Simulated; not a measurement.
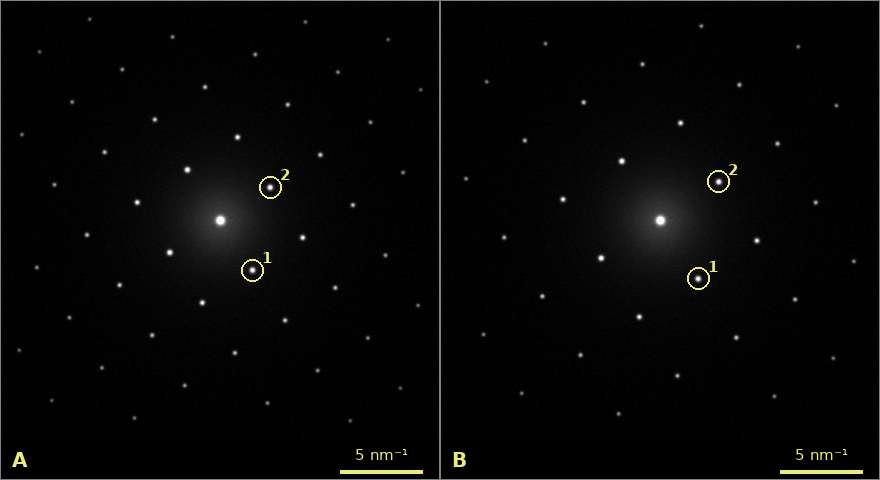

Kinematic electron diffraction patterns (120 kV, B = 0.5 Å², same scale) along [110] of the run's own cell, for the start and the end of one relaxation of TiTl2 with DFT PBE, scalar-relativistic, plane waves, PAW. k mesh 16×16×16. The start is a generated model structure, and the relaxation ends in the nearest stationary point of its symmetry, not necessarily the ground state. Spot 1 is -1 1 0 and spot 2 is 0 0 1 in both.

Start structure:

```yaml
crystal:
  lattice:
    - [-1.92622, 1.92622, 4.72527]
    - [1.92622, -1.92622, 4.72527]
    - [1.92622, 1.92622, -4.72527]
  atoms:
    - { symbol: Ti, position: [0.00000, 0.00000, 0.00000] }
    - { symbol: Tl, position: [0.66500, 0.66500, 0.00000] }
    - { symbol: Tl, position: [0.33500, 0.33500, 0.00000] }
```

Q: Which pattern belongs to the start structure, and which to the relaxed one?

A: A is the start: its cell gives d(1) = 2.724 Å, d(2) = 2.724 Å and an angle of 90.0°. B is the relaxed structure, with d(1) = 2.325 Å (-14.7 %), d(2) = 2.325 Å (-14.7 %) and 90.0°.

Q: What did the relaxation do to the structure and the energy?

A: The volume changed by +1.2 % to 23.66 Å³ an atom; with the mean shift removed, the atoms moved by up to 0.25 Å relative to the cell; the space group stayed I4/mmm (No. 139); the free energy fell by 180 meV an atom. Relaxed cell: a = 6.966 Å, b = 6.966 Å, c = 6.966 Å, α = 152.70°, β = 152.70°, γ = 38.99°.

Run time: the PBE cell relaxation behind this (3 atoms in its input) needed 4.7 min of wall time on one thread of Intel Xeon 6975P-C (Granite Rapids), with a peak memory of 0.74 GiB. Command: `dft run input.yaml --threads 1 --pin off --max-ram 2560MiB --backend cpu --events-out ev --progress --plain --runs-dir out`. The host was shared, and the program was a development build.
